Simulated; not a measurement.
# Ti (fcc): from the first guess to the electronic structure

Aim: bring Ti (fcc) to zero pressure, then compute its bands, density of states and charges. Whether the element takes this structure at low temperature is a separate question.

Program: an electronic-structure code. Level of theory: DFT r²SCAN, scalar-relativistic, plane waves, PAW (the target; the first runs use scalar-relativistic PBE). These are calculated values, not measurements.

### Step 1. Starting point

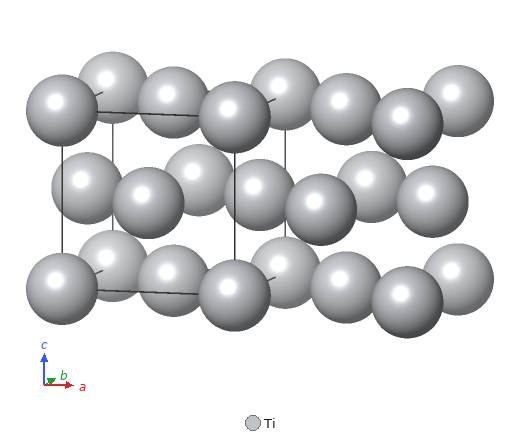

Start, viewed slightly off an axis; titanium light grey. 2×1×1 cells are drawn. Atoms on the faces are drawn again on the opposite ones. The cell drawn here is the conventional one, which holds 4 of the cells typed in the input.

Coordinates:

```
CELL_PARAMETERS angstrom
0.00000 2.06663 2.06663
2.06663 0.00000 2.06663
2.06663 2.06663 0.00000
ATOMIC_POSITIONS crystal
Ti 0.00000 0.00000 0.00000
```

### Step 2. At the starting volume (PBE, 8×8×8 mesh)

File input.yaml:

```yaml
crystal:
  lattice:
    - [0.0, 2.0666285835, 2.0666285835]
    - [2.0666285835, 0.0, 2.0666285835]
    - [2.0666285835, 2.0666285835, 0.0]
  atoms:
    - { symbol: Ti, position: [0.0, 0.0, 0.0] }
basis:
  ecutwfc: 420
  ecutrho_ratio: 4
kpoints:
  mp_grid: { grid: [8, 8, 8] }
hamiltonian:
  xc: pbe
scf:
  occupations: { method: gaussian, width: 0.05 }
output:
  forces: true
  stress: true
  eigenvalues: true
```

Output, shortened:

```text
Warning: RAYON_NUM_THREADS=2 ignored (pool sized by the plan → 2); use --threads N
[...]
Pseudopotentials: kind: paw
Pseudopotential: Ti, paw, valence charge 12, recommended cutoff 420 eV (normal), Ti.paw
Functional definition: PBE
[...]
Crystal: 1 atoms, lattice volume = 17.653 Å³
Basis set: ecut = 420 eV, 331 PW (Γ), exchange–correlation on 40×40×40 points (8 copies of the dense FFT grid, shifted against one another)
Bands: 10, of which v1, the nominal top of the filled ones, is band 6 counted from 1 (5 counted from 0)
Symmetry: 48 space group operations
Space group: Fm-3m (ITA 225), of the structure as read, at distance tolerance 2.6e-5 Å
k-points: 29 of 512
[...]
SCF iter   1: F=—  HF=-2499.604827 eV  |F-HF|=—  |Δ(HF+E_count)|=         —  Δρ=3.42e-3  dr2=1.40e-3  ethr=1.77e-3  ⟨swp⟩=4.3  Hψ=1520  notcnv=0
[...]
SCF iter   6: F=-2499.604640 eV  HF=-2499.604640 eV  |F-HF|=4.14e-9  |Δ(HF+E_count)|=   1.36e-8  Δρ=5.94e-6  dr2=6.61e-9  ethr=4.67e-10  ⟨swp⟩=2.3  Hψ=938  notcnv=0
[...]
SCF converged after 6 iterations
Free energy (F): -2499.604640 eV
[...]
E sigma→0 (E₀):  -2499.603937 eV
Entropy (-TS):   -0.001407 eV (-1.407 meV/atom)
Fermi energy:    13.065336 eV
[...]
--- Forces (eV/Å), atoms counted from 1 ---
  atom   1  Ti    -0.00000000     0.00000000     0.00000000
[...]
--- Stress (GPa, compression-positive) ---
       -1.658051      -0.000000       0.000000
        0.000000      -1.658051      -0.000000
       -0.000000       0.000000      -1.658051
  P = ⅓ Tr σ = -1.6581 GPa (-16.581 kbar)
--- Band table (eV; the first three rows and the last of 29) ---
  k-point 0: bands = ["-43.7027", "-19.5939", "-19.5939", "-19.5939", "6.9738", "13.8646", "13.8646", "13.8646", "15.4646", "15.4646"]
[...]
```

Wall time 0.53 s (2 threads of an Arm CPU, shared host); peak memory 0.25 GiB.

This gives: volume 17.653 Å³/atom, pressure -1.66 GPa, no gap.

### Step 3. Volume 17.458 Å³/atom (PBE, 8×8×8 mesh)

Edit input.yaml of step 2 so:

```diff
@@ -2,5 +2,5 @@
   lattice:
-    - [0.0, 2.0666285835, 2.0666285835]
-    - [2.0666285835, 0.0, 2.0666285835]
-    - [2.0666285835, 2.0666285835, 0.0]
+    - [0.0, 2.0589857413, 2.0589857413]
+    - [2.0589857413, 0.0, 2.0589857413]
+    - [2.0589857413, 2.0589857413, 0.0]
   atoms:
```

Output, shortened:

```text
Warning: RAYON_NUM_THREADS=2 ignored (pool sized by the plan → 2); use --threads N
[...]
[... 3 set-up lines as earlier in the session ...]
[...]
Crystal: 1 atoms, lattice volume = 17.458 Å³
Basis set: ecut = 420 eV, 331 PW (Γ), exchange–correlation on 40×40×40 points (8 copies of the dense FFT grid, shifted against one another)
Bands: 10, of which v1, the nominal top of the filled ones, is band 6 counted from 1 (5 counted from 0)
[... 2 set-up lines as earlier in the session ...]
k-points: 29 of 512
[...]
SCF iter   1: F=—  HF=-2499.606106 eV  |F-HF|=—  |Δ(HF+E_count)|=         —  Δρ=3.56e-3  dr2=1.38e-3  ethr=1.77e-3  ⟨swp⟩=4.3  Hψ=1509  notcnv=0
[...]
SCF iter   6: F=-2499.605962 eV  HF=-2499.605962 eV  |F-HF|=1.42e-8  |Δ(HF+E_count)|=   3.04e-8  Δρ=1.01e-5  dr2=1.91e-8  ethr=8.33e-10  ⟨swp⟩=4.5  Hψ=1095  notcnv=0
[...]
SCF converged after 6 iterations
Free energy (F): -2499.605962 eV
[...]
E sigma→0 (E₀):  -2499.605305 eV
Entropy (-TS):   -0.001313 eV (-1.313 meV/atom)
Fermi energy:    13.239025 eV
[...]
--- Forces (eV/Å), atoms counted from 1 ---
  atom   1  Ti    -0.00000000     0.00000000     0.00000000
[...]
--- Stress (GPa, compression-positive) ---
       -0.508158      -0.000000      -0.000000
       -0.000000      -0.508158      -0.000000
       -0.000000       0.000000      -0.508158
  P = ⅓ Tr σ = -0.5082 GPa (-5.082 kbar)
--- Band table (eV; the first three rows and the last of 29) ---
  k-point 0: bands = ["-43.5083", "-19.3877", "-19.3877", "-19.3877", "7.1226", "14.0459", "14.0459", "14.0459", "15.6706", "15.6706"]
[...]
```

Wall time 0.33 s (2 threads of an Arm CPU, shared host); peak memory 0.25 GiB.

Result: volume 17.458 Å³/atom, pressure -0.51 GPa, metallic.

### Step 4. First run at r²SCAN

Edit input.yaml of step 3 so:

```diff
@@ -8,8 +8,8 @@
 basis:
-  ecutwfc: 420
+  ecutwfc: 500
   ecutrho_ratio: 4
 kpoints:
-  mp_grid: { grid: [8, 8, 8] }
+  mp_grid: { grid: [18, 18, 18] }
 hamiltonian:
-  xc: pbe
+  xc: r2scan
 scf:
```

Output, shortened:

```text
Warning: RAYON_NUM_THREADS=2 ignored (pool sized by the plan → 2); use --threads N
[...]
[... 1 set-up line as earlier in the session ...]
Pseudopotential: Ti, paw, valence charge 12, recommended cutoff 500 eV (meta_gga), Ti.paw
Functional definition: r2SCAN
[...]
Crystal: 1 atoms, lattice volume = 17.458 Å³
Basis set: ecut = 500 eV, 459 PW (Γ), exchange–correlation on 96×96×96 points (64 copies of the dense FFT grid, shifted against one another)
Bands: 10, of which v1, the nominal top of the filled ones, is band 6 counted from 1 (5 counted from 0)
[... 2 set-up lines as earlier in the session ...]
k-points: 195 of 5832
[...]
SCF iter   1: F=—  HF=-2504.283434 eV  |F-HF|=—  |Δ(HF+E_count)|=         —  Δρ=1.60e-2  dr2=4.20e-2  dr2_τ=7.93e-3  ethr=1.77e-3  ⟨swp⟩=4.4  Hψ=10696  notcnv=0
[...]
SCF iter   6: F=-2504.299863 eV  HF=-2504.299863 eV  |F-HF|=2.92e-9  |Δ(HF+E_count)|=   1.32e-7  Δρ=3.80e-6  dr2=2.04e-9  dr2_τ=4.39e-10  ethr=6.34e-10  ⟨swp⟩=2.3  Hψ=7190  notcnv=0
[...]
SCF converged after 6 iterations
Free energy (F): -2504.299863 eV
[...]
E sigma→0 (E₀):  -2504.299101 eV
Entropy (-TS):   -0.001524 eV (-1.524 meV/atom)
Fermi energy:    13.157924 eV
[...]
--- Forces (eV/Å), atoms counted from 1 ---
  atom   1  Ti    -0.00000000     0.00000000     0.00000000
[...]
--- Stress (GPa, compression-positive) ---
       -0.599669      -0.000000      -0.000000
       -0.000000      -0.599669       0.000000
        0.000000      -0.000000      -0.599669
  P = ⅓ Tr σ = -0.5997 GPa (-5.997 kbar)
--- Band table (eV; the first three rows and the last of 195) ---
  k-point 0: bands = ["-45.9198", "-20.7176", "-20.7176", "-20.7176", "6.6787", "14.1527", "14.1527", "14.1527", "15.9436", "15.9436"]
[...]
```

It took 2.6 s on 2 threads of an Arm CPU, shared host; peak memory 0.38 GiB.

In short: volume 17.458 Å³/atom, pressure -0.60 GPa, no gap.

### Step 5. Volume 17.388 Å³/atom

Edit input.yaml of step 4 so:

```diff
@@ -2,5 +2,5 @@
   lattice:
-    - [0.0, 2.0589857413, 2.0589857413]
-    - [2.0589857413, 0.0, 2.0589857413]
-    - [2.0589857413, 2.0589857413, 0.0]
+    - [0.0, 2.0562367584, 2.0562367584]
+    - [2.0562367584, 0.0, 2.0562367584]
+    - [2.0562367584, 2.0562367584, 0.0]
   atoms:
```

Output, shortened:

```text
Warning: RAYON_NUM_THREADS=2 ignored (pool sized by the plan → 2); use --threads N
[...]
[... 3 set-up lines as earlier in the session ...]
[...]
Crystal: 1 atoms, lattice volume = 17.388 Å³
Basis set: ecut = 500 eV, 459 PW (Γ), exchange–correlation on 96×96×96 points (64 copies of the dense FFT grid, shifted against one another)
Bands: 10, of which v1, the nominal top of the filled ones, is band 6 counted from 1 (5 counted from 0)
[... 2 set-up lines as earlier in the session ...]
k-points: 195 of 5832
[...]
SCF iter   1: F=—  HF=-2504.282975 eV  |F-HF|=—  |Δ(HF+E_count)|=         —  Δρ=1.59e-2  dr2=4.13e-2  dr2_τ=8.02e-3  ethr=1.77e-3  ⟨swp⟩=4.4  Hψ=10706  notcnv=0
[...]
SCF iter   6: F=-2504.300025 eV  HF=-2504.300025 eV  |F-HF|=3.47e-9  |Δ(HF+E_count)|=   1.37e-7  Δρ=3.90e-6  dr2=1.98e-9  dr2_τ=4.49e-10  ethr=6.39e-10  ⟨swp⟩=2.4  Hψ=7206  notcnv=0
[...]
SCF converged after 6 iterations
Free energy (F): -2504.300025 eV
[...]
E sigma→0 (E₀):  -2504.299260 eV
Entropy (-TS):   -0.001530 eV (-1.530 meV/atom)
Fermi energy:    13.221988 eV
[...]
--- Forces (eV/Å), atoms counted from 1 ---
  atom   1  Ti    -0.00000000    -0.00000000     0.00000000
[...]
--- Stress (GPa, compression-positive) ---
       -0.153239       0.000000      -0.000000
        0.000000      -0.153239       0.000000
        0.000000      -0.000000      -0.153239
  P = ⅓ Tr σ = -0.1532 GPa (-1.532 kbar)
--- Band table (eV; the first three rows and the last of 195) ---
  k-point 0: bands = ["-45.8483", "-20.6418", "-20.6418", "-20.6418", "6.7331", "14.2192", "14.2192", "14.2192", "16.0191", "16.0191"]
[...]
```

Wall time 2.5 s (2 threads of an Arm CPU, shared host); peak memory 0.38 GiB.

In short: volume 17.388 Å³/atom, pressure -0.15 GPa, a metal on this mesh.

### Step 6. Stepping to 17.364 Å³/atom

Edit input.yaml of step 5 so:

```diff
@@ -2,5 +2,5 @@
   lattice:
-    - [0.0, 2.0562367584, 2.0562367584]
-    - [2.0562367584, 0.0, 2.0562367584]
-    - [2.0562367584, 2.0562367584, 0.0]
+    - [0.0, 2.0553053055, 2.0553053055]
+    - [2.0553053055, 0.0, 2.0553053055]
+    - [2.0553053055, 2.0553053055, 0.0]
   atoms:
```

Output, shortened:

```text
Warning: RAYON_NUM_THREADS=2 ignored (pool sized by the plan → 2); use --threads N
[...]
[... 3 set-up lines as earlier in the session ...]
[...]
Crystal: 1 atoms, lattice volume = 17.364 Å³
Basis set: ecut = 500 eV, 459 PW (Γ), exchange–correlation on 96×96×96 points (64 copies of the dense FFT grid, shifted against one another)
Bands: 10, of which v1, the nominal top of the filled ones, is band 6 counted from 1 (5 counted from 0)
[... 2 set-up lines as earlier in the session ...]
k-points: 195 of 5832
[...]
SCF iter   1: F=—  HF=-2504.282774 eV  |F-HF|=—  |Δ(HF+E_count)|=         —  Δρ=1.59e-2  dr2=4.11e-2  dr2_τ=8.05e-3  ethr=1.77e-3  ⟨swp⟩=4.4  Hψ=10693  notcnv=0
[...]
SCF iter   6: F=-2504.300034 eV  HF=-2504.300034 eV  |F-HF|=3.62e-9  |Δ(HF+E_count)|=   1.39e-7  Δρ=3.91e-6  dr2=1.95e-9  dr2_τ=4.52e-10  ethr=6.34e-10  ⟨swp⟩=2.4  Hψ=7204  notcnv=0
[...]
SCF converged after 6 iterations
Free energy (F): -2504.300034 eV
[...]
E sigma→0 (E₀):  -2504.299268 eV
Entropy (-TS):   -0.001533 eV (-1.533 meV/atom)
Fermi energy:    13.243773 eV
[...]
--- Forces (eV/Å), atoms counted from 1 ---
  atom   1  Ti    -0.00000000    -0.00000000     0.00000000
[...]
--- Stress (GPa, compression-positive) ---
       -0.000537       0.000000      -0.000000
       -0.000000      -0.000537       0.000000
        0.000000      -0.000000      -0.000537
  P = ⅓ Tr σ = -0.0005 GPa (-0.005 kbar)
--- Band table (eV; the first three rows and the last of 195) ---
  k-point 0: bands = ["-45.8240", "-20.6160", "-20.6160", "-20.6160", "6.7516", "14.2418", "14.2418", "14.2418", "16.0448", "16.0448"]
[...]
```

Run time: 2.6 s. Hardware: 2 threads of an Arm CPU, shared host; peak memory 0.38 GiB.

This gives: volume 17.364 Å³/atom, pressure 0.00 GPa, no gap.

### Step 7. Pressure against volume so far

```csv
step,level,mesh,relaxed,volume (Å³/atom),pressure (GPa)
2,PBE,8×8×8,nothing,17.653,-1.66
3,PBE,8×8×8,nothing,17.458,-0.51
4,r²SCAN,18×18×18,nothing,17.458,-0.60
5,r²SCAN,18×18×18,nothing,17.388,-0.15
6,r²SCAN,18×18×18,nothing,17.364,0.00
```

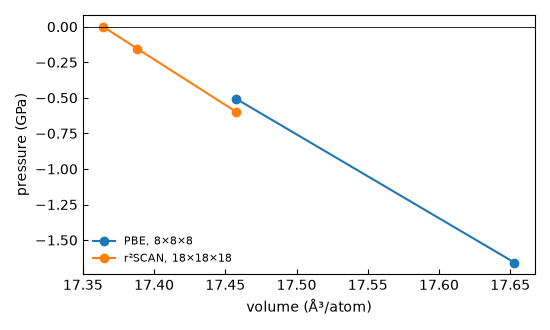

Pressure against volume, run by run.

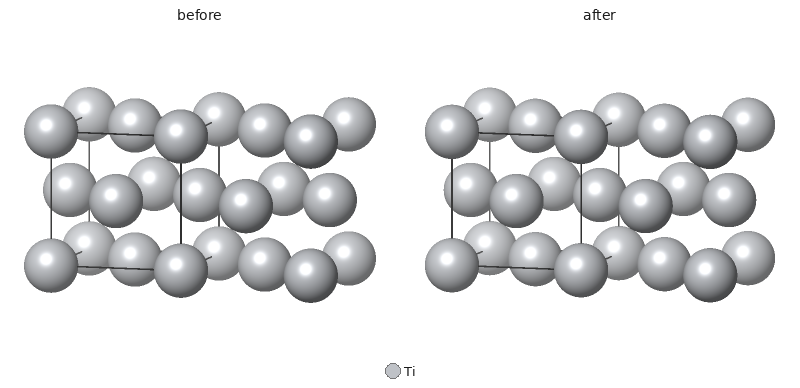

The structure before (left) and after (right), at one scale. Drawn in the start's conventional cell.

The cell before and after:

| cell as typed | before | after | change |
| --- | --- | --- | --- |
| a (Å) | 2.923 | 2.907 | -0.5 % |
| b (Å) | 2.923 | 2.907 | -0.5 % |
| c (Å) | 2.923 | 2.907 | -0.5 % |
| volume (Å³/atom) | 17.653 | 17.364 | -1.6 % |
| shortest distance (Å) | 2.923 | 2.907 | -0.5 % |
| space group | Fm-3m | Fm-3m | same |

### Step 8. A single point with the electronic structure

Edit input.yaml of step 6 so:

```diff
@@ -12,2 +12,7 @@
   mp_grid: { grid: [18, 18, 18] }
+  band_path:
+    path:
+      - [[0.0, 0.0, 0.0], [0.5, 0.0, 0.5], [0.625, 0.25, 0.625]]
+      - [[0.375, 0.375, 0.75], [0.0, 0.0, 0.0], [0.5, 0.5, 0.5], [0.5, 0.25, 0.75], [0.5, 0.0, 0.5]]
+    npoints: 14
 hamiltonian:
@@ -16,2 +21,3 @@
   occupations: { method: gaussian, width: 0.05 }
+  n_extra_bands: 10
 output:
@@ -20 +26,4 @@
   eigenvalues: true
+  populations: true
+  dos: { projected: true, de: 0.02, nscf_kmesh: { grid: [27, 27, 27] } }
+  bader: true
```

Output:

```text
Warning: RAYON_NUM_THREADS=2 ignored (pool sized by the plan → 2); use --threads N
scf.n_extra_bands = 10 over 6 filled bands (N_el = 12.0): the run solves 16 bands
Engine: dft, aarch64-unknown-linux-gnu
[... 3 set-up lines as earlier in the session ...]
  parameter k0 = 0.174
  parameter k1 = 0.065
  parameter a1 = 4.9479
  exchange = r2scan_x(k0 = k0, k1 = k1, a1 = a1)
  correlation = r2scan_c
Crystal: 1 atoms, lattice volume = 17.364 Å³
Basis set: ecut = 500 eV, 459 PW (Γ), exchange–correlation on 96×96×96 points (64 copies of the dense FFT grid, shifted against one another)
Bands: 16, of which v1, the nominal top of the filled ones, is band 6 counted from 1 (5 counted from 0)
[... 2 set-up lines as earlier in the session ...]
k-points: 195 of 5832
Non-local potential: Ti, projectors of the file, l = 0: 3, l = 1: 2, l = 2: 3, l = 3: 1
PAW form: soft (Blöchl's): semilocal exchange-correlation on the pseudo side does not see the compensation charge
PAW frozen core: Ti, regenerated for the run's functional (the file was generated under x = pbe(κ = 0.804, μ = 0.2195149727645171), c = pbe(β = 0.06672455060314922))
PAW one-centre angular grid: Ti, 590 points (default); XC on 160 Gauss nodes
Initial density: superposition of atomic densities (neutral atoms: chi_scale 0, normalization atom), corrected by the library's trained network
Initial wavefunctions: pseudopotential atomic-orbital guess
Functional: x = r2scan, c = r2scan; τ floored in thin density (d = 2e-4 eV/Å³)
SCF iter   1: F=—  HF=-2504.282783 eV  |F-HF|=—  |Δ(HF+E_count)|=         —  Δρ=1.58e-2  dr2=4.04e-2  dr2_τ=8.05e-3  ethr=1.77e-3  ⟨swp⟩=5.0  Hψ=13911  notcnv=0  defer=21
preconditioner: auto → none  [metal: Δε(μ)=0.028 eV  Ē_g=14.044 eV  σ=0.050 eV  W_gap=0.30  n_scr=0 (ndim 8)  ℏωp=17.8 eV  f_vac=0.000  D(μ)=1.20/eV (n_scr^D=14)]
SCF iter   2: F=—  HF=-2504.300090 eV  |F-HF|=—  |Δ(HF+E_count)|=   1.73e-2  Δρ=4.94e-3  dr2=2.75e-3  dr2_τ=8.94e-4  ethr=3.36e-4  ⟨swp⟩=2.9  Hψ=6682  notcnv=0  defer=837
SCF iter   3: F=—  HF=-2504.299591 eV  |F-HF|=—  |Δ(HF+E_count)|=   4.99e-4  Δρ=1.73e-3  dr2=1.73e-4  dr2_τ=7.12e-5  ethr=2.29e-5  ⟨swp⟩=3.0  Hψ=4490  notcnv=0  defer=837
SCF iter   4: F=—  HF=-2504.300031 eV  |F-HF|=—  |Δ(HF+E_count)|=   4.41e-4  Δρ=1.47e-4  dr2=2.43e-6  dr2_τ=4.81e-7  ethr=1.45e-6  ⟨swp⟩=2.0  Hψ=3311  notcnv=0  defer=837
SCF iter   5: F=—  HF=-2504.300034 eV  |F-HF|=—  |Δ(HF+E_count)|=   2.65e-6  Δρ=2.78e-5  dr2=6.16e-8  dr2_τ=9.81e-9  ethr=2.03e-8  ⟨swp⟩=2.6  Hψ=3141  notcnv=0  defer=837
SCF iter   6: F=-2504.300034 eV  HF=-2504.300034 eV  |F-HF|=2.77e-9  |Δ(HF+E_count)|=   1.44e-7  Δρ=2.99e-6  dr2=1.11e-9  dr2_τ=4.02e-10  ethr=5.13e-10  ⟨swp⟩=5.7  Hψ=12976  notcnv=0
SCF 1 converged in 6 iterations: F = -2504.300034 eV  dr2 = 1.11e-9
NSCF: frozen V_eff on 86 k-points
NSCF: frozen V_eff on 560 k-points
SCF converged after 6 iterations
Free energy (F): -2504.300034 eV
Harris-Foulkes:  -2504.300034 eV  (|F-HF|=2.77e-9)
Internal energy: -2504.298501 eV  (E = F + TS)
E sigma→0 (E₀):  -2504.299268 eV
Entropy (-TS):   -0.001533 eV (-1.533 meV/atom)
Fermi energy:    13.243782 eV
--- Per-component energies (eV) ---
  E_band       = -170.536439
  E_kinetic    = 272.430558
  E_local      = -809.100142  (includes V_loc(G=0)·N_el)
  E_nonlocal   = 7.292370
  E_hartree    = 331.210057
  E_xc         = -92.788505
  E_vxc        = -132.666397  (∫ρ·V_xc dr)
  E_paw        = -1056.699723  (= ΣΔE_a)
  E_vpaw       = -180.060872  (= ΣTr[D̂ρ^β])
  E_aug_tail   = 0.000089  (compensation charges beyond the density's cutoff)
  E_vtau       = 9.149011  (kinetic-family band-sum trace: ∫τ·v_τ [+ j·A + Jᵃ·Aᵃ] dr)
  E_ewald      = -1156.389748
  E_core_change = -0.253457  (= ΣΔE_core)
  E_smearing   = -0.001533  (= −TS)
  E_closure    = -0.000000  (closes the sum)
  Σ components = -2504.300034   (vs F -2504.300034, Δ=0.00e0)
--- Forces (eV/Å), atoms counted from 1 ---
  atom   1  Ti    -0.00000000    -0.00000000    -0.00000000
  max |Σ_I F_I| component: 6.57e-32 eV/Å
--- Stress (GPa, compression-positive) ---
       -0.000585       0.000000      -0.000000
        0.000000      -0.000585       0.000000
        0.000000       0.000000      -0.000585
  P = ⅓ Tr σ = -0.0006 GPa (-0.006 kbar)
--- Band table (eV; the first three rows and the last of 195) ---
  k-point 0: bands = ["-45.8240", "-20.6160", "-20.6160", "-20.6160", "6.7516", "14.2418", "14.2418", "14.2418", "16.0448", "16.0448", "29.0491", "33.9378", "33.9378", "33.9378", "37.9058", "38.7787"]
  k-point 1: bands = ["-45.8202", "-20.6377", "-20.6186", "-20.6186", "6.8565", "14.1737", "14.2796", "14.2796", "16.0194", "16.0194", "29.1326", "33.0429", "33.9995", "33.9995", "38.2115", "38.7613"]
  k-point 2: bands = ["-45.8091", "-20.7002", "-20.6263", "-20.6263", "7.1640", "13.9869", "14.3786", "14.3786", "15.9608", "15.9608", "29.2732", "31.4780", "34.1639", "34.1639", "37.8012", "38.6601"]
  k-point 194: bands = ["-45.6540", "-21.0991", "-21.0285", "-20.8683", "11.6429", "12.5486", "13.1385", "15.6888", "17.3071", "21.3690", "22.5357", "24.0804", "24.4569", "35.6547", "37.6240", "39.8538"]
--- Löwdin populations: 1 site ---
  site symbol       q [e]
     0     Ti     11.8345
  spilling = 0.013795 (of n_electrons = 12.000000)
--- Bader charges: 1 site ---
  site symbol  charge [e]  shift [e] shared [e]
     0     Ti      0.0412     0.0000     0.0000
  maxima off the nuclei: 3, with 0.0412 electrons
  on the straight line to a nucleus their density falls by 3.5e-4 of itself; PAW files or a low cutoff
  can make one that falls by little (a run on other files and one at a higher cutoff tell): if they did, read the shared
  charge, to which what the maxima have on the atom's side is counted
  estimated error of the sums over rays = 2.1e-4 e
```

It took 13 s on 2 threads of an Arm CPU, shared host; peak memory 0.4 GiB.

In short: volume 17.364 Å³/atom, pressure 0.00 GPa, no gap.

Band energies at the corners of the path (eV from the Fermi level), the three nearest on each side:

```csv
point,filled,empty
Γ,-6.49,1.00 1.00 1.00
X,-2.65 -1.77,2.83 3.88 4.06
U,-1.74 -1.29,0.66 2.86 3.64
K,-1.74 -1.29,0.66 2.86 3.64
L,-2.70,0.46 0.93 0.93
W,-1.56 -0.41 -0.41,2.39 4.06
```

Empty levels over 7.0 eV are left out.

Where fewer filled levels are listed, the next ones belong to bands that lie wholly more than 9 eV under the Fermi level.

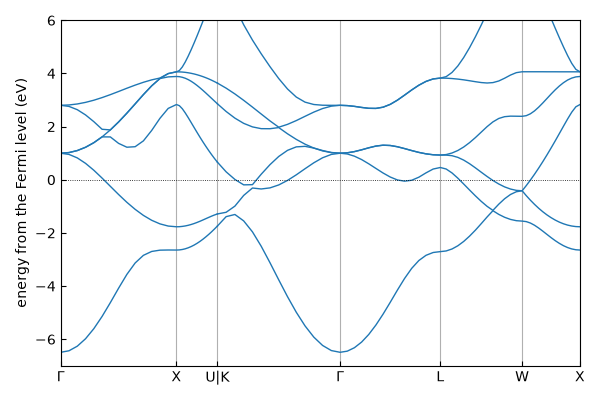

Bands along the path. Levels are joined in order of energy over 14 intervals a leg, so crossings can look like kinks. Deeper bands lie below the window.

The density of states, summed over windows 1 eV wide (Fermi level at zero):

```csv
from,to,total,Ti 3d,Ti 4s
-7,-6,0.02,0.00,0.01
-6,-5,0.09,0.00,0.07
-5,-4,0.16,0.01,0.13
-4,-3,0.27,0.06,0.20
-3,-2,0.76,0.47,0.27
-2,-1,1.18,1.03,0.10
-1,0,1.44,1.28,0.05
0,1,1.51,1.33,0.07
1,2,1.47,1.40,0.04
2,3,1.54,1.48,0.03
3,4,2.06,2.00,0.04
4,5,0.65,0.48,0.09
5,6,0.42,0.16,0.10
```

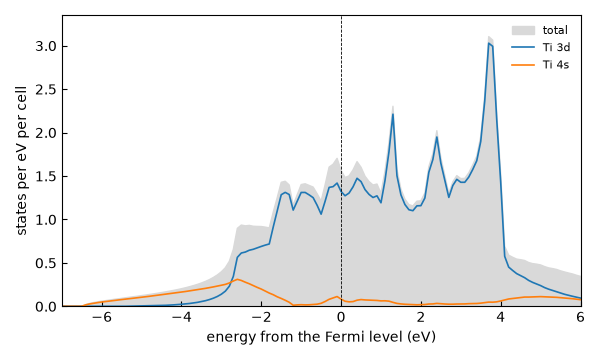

Total and projected density of states, in bins of 0.1 eV; states under -7 eV are not shown.

The projection uses the shells of the potentials' files: it has no valence p orbitals on Ti, so such weight is missing from the shares.

### Step 9. Outcome

| quantity | value |
| --- | --- |
| space group | Fm-3m (No. 225) |
| conventional cell | a = 4.111 Å, b = 4.111 Å, c = 4.111 Å, α = 90.00°, β = 90.00°, γ = 90.00° |
| volume | 17.364 Å³/atom |
| pressure | 0.00 GPa |
| gap | none (metal) |
| states at the Fermi level | 1.5 per eV per cell |

From the first run shown, the volume went from 17.65 to 17.36 Å³/atom (-1.6 %) in 5 runs, where the pressure is zero within 0.01 GPa. There is no gap at this level of theory.
